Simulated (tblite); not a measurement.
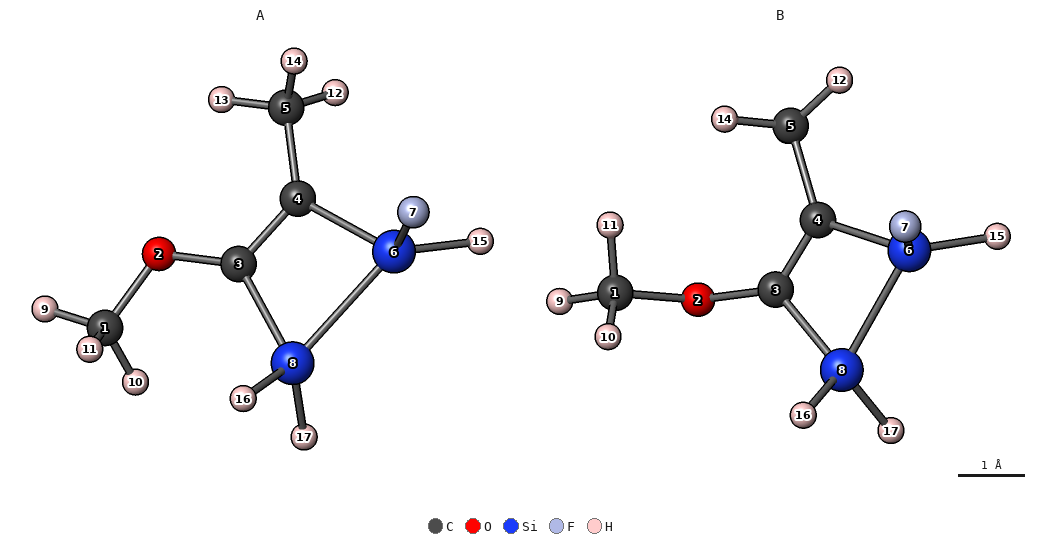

Two geometries of C₄H₉FOSi₂, drawn at one scale. One is the start of a relaxation, the other its converged end. A ball-and-stick model, seen at a tilt.

Theory: GFN2-xTB geometry optimisation, gas phase (tblite). 

Question: Which geometry has the lower energy?

Answer: Structure A is the relaxed one. Over 158 geometry steps the energy falls by 173.9 kJ/mol. The atom that moves furthest after the best rigid fit is H11 (1.96 Å). Largest moves by element: H 1.96 Å, O 0.89 Å, C 0.59 Å, Si 0.53 Å, F 0.53 Å. Some distances before and after: Si6–Si8 2.152 → 2.315 Å, C3–Si8 1.791 → 1.914 Å, C4–Si6 1.775 → 1.891 Å, C3–C4 1.275 → 1.356 Å. Bond angles that change, for instance: F7–Si6–H15 112.7° → 99.6°, Si8–Si6–H15 118.6° → 131.5°, Si6–Si8–H16 115.4° → 124.7°. Among other motions, torsion angles change about O2–C3 by about 90°, C4–C5 by about 60°. Cost: 2.2 s on 1 thread of Arm Neoverse N1 (shared host).
